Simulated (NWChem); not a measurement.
**Run report: SiBrCl3, energy and gradient calculation**

The run: energy and gradient calculation of SiBrCl3, SMILES Cl[Si](Cl)(Cl)Br. Method and program: HF/STO-3G, RHF (NWChem 7.3.0).

The geometry comes from this level: PBE0-D4/def2-TZVP.

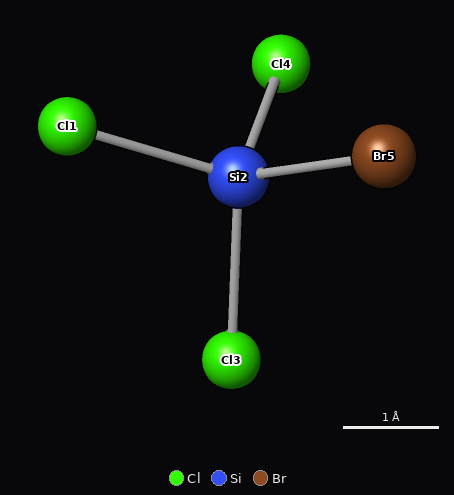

Figure 1. The structure (ball-and-stick view, seen at a tilt; atoms are numbered from 1 in the order of the input). Bond lengths as drawn: Br–Si 2.19 Å and Cl–Si 2.02 Å.

The input
```python
from ase import Atoms
from ase.calculators.nwchem import NWChem

atoms = Atoms(['Cl', 'Si', 'Cl', 'Cl', 'Br'], positions=[
    [-0.852900, -0.217700, 1.821600],
    [0.003400, -0.042600, -0.003200],
    [1.690500, -1.158200, -0.059200],
    [-1.285700, -0.709700, -1.412800],
    [0.494400, 2.054400, -0.387900],
])

calc = NWChem(
    label='test',
    theory='scf',
    memory='2200 mb',
    basis='STO-3G',
    basispar='spherical bse',
    scf={'nopen': '0', 'rhf': None, 'thresh': '1e-08', 'maxiter': '80'},
)
atoms.calc = calc

forces = atoms.get_forces()
print("Total energy (eV):", round(atoms.get_potential_energy(), 6))
print("forces (eV/A):")
for s, f in zip(atoms.symbols, forces):
    print(f"{s:2s} {f[0]:10.5f} {f[1]:10.5f} {f[2]:10.5f}")
print("dipole (e A):", atoms.get_dipole_moment().round(4))
```

File test.nwi
```
title "test"

permanent_dir test

scratch_dir test

start test

geometry units angstrom nocenter noautosym noautoz
  Cl -8.5289999999999999e-01 -2.1770000000000000e-01 1.8216000000000001e+00
  Si 3.3999999999999998e-03 -4.2599999999999999e-02 -3.2000000000000002e-03
  Cl 1.6904999999999999e+00 -1.1581999999999999e+00 -5.9200000000000003e-02
  Cl -1.2857000000000001e+00 -7.0970000000000000e-01 -1.4128000000000001e+00
  Br 4.9440000000000001e-01 2.0543999999999998e+00 -3.8790000000000002e-01
end

memory 2200 mb

basis spherical bse noprint
   * library STO-3G
end

scf
  nopen 0
  rhf
  thresh 1e-08
  maxiter 80
end

task scf gradient
```

Hardware: 1 thread of AMD EPYC (Zen 4), 16 GiB of memory available, shared host.

Run as:
```bash
export ASE_NWCHEM_COMMAND="nwchem PREFIX.nwi > PREFIX.nwo"
python run.py
```

What the program printed
```
Total energy (eV): -114130.259748
forces (eV/A):
Cl   -0.67198   -0.22507    1.40285
Si    0.36731    1.56231   -0.28658
Cl    1.25850   -0.93866   -0.02566
Cl   -1.00072   -0.59891   -1.05384
Br    0.04685    0.20029   -0.03672
dipole (e A): [ 0.0445  0.1904 -0.035 ]
```

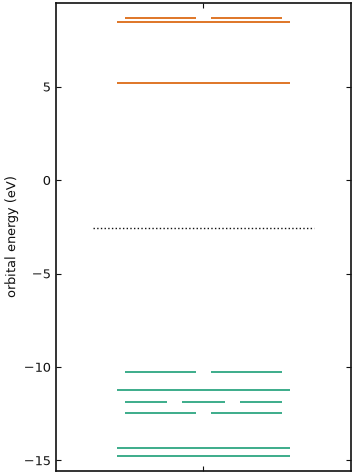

Figure 2. Orbital energies near the frontier; the dotted line parts filled from empty levels, and levels within 0.02 eV of each other stand side by side. Highest filled −10.28 eV, lowest empty 5.20 eV, 15.48 eV apart.

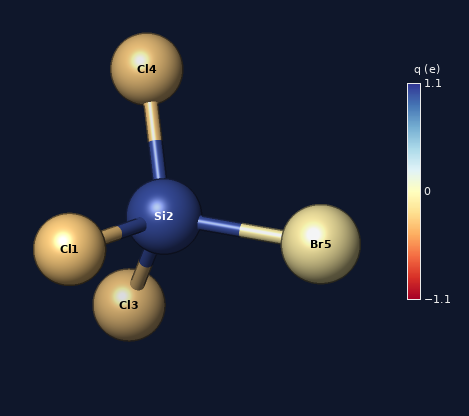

Figure 3. Mulliken charges, as the colour of each atom (ball-and-stick view, seen at a tilt; atoms are numbered from 1 in the order of the input). By element: Cl −0.30, Si +1.01 and Br −0.12 e.

Summary

| quantity | value |
| --- | --- |
| outcome | converged |
| total energy | −4194.209720 hartree |
| basis functions | 54 |
| largest force | 1.630 eV/Å |
| HOMO | −10.28 eV |
| LUMO | 5.20 eV |
| dipole moment | 0.95 D |
| wall time | 6.6 s |
| peak memory | 0.1 GiB |
